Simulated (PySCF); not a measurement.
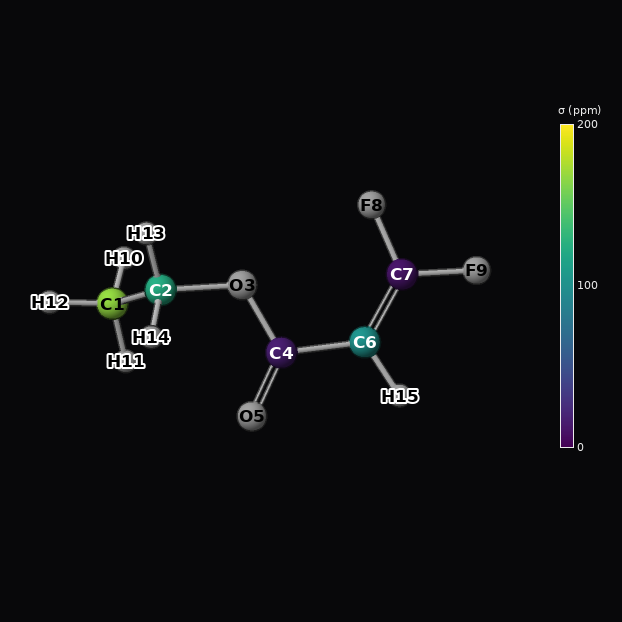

Atoms are coloured by their isotropic NMR shieldings (C only, the others grey). The computed structure is the end point of a PBE0-D3(BJ)/def2-SVP optimisation. No frequency run is at hand to confirm it as a minimum. Properties computed with GIAO mPW1PW91/pcSseg-1 NMR shielding, non-relativistic, gas phase (PySCF 2.14.0).

Give the isotropic NMR shieldings of the C atoms atom by atom.

| atom | σ (ppm) |
| --- | --- |
| C1 | 167.6 |
| C2 | 122.8 |
| C4 | 16.9 |
| C6 | 102.0 |
| C7 | 11.4 |

The mPW1PW91/pcSseg-1 NMR shielding run behind this (15 atoms in its input) took 14 s of wall time on one thread (processor not recorded).
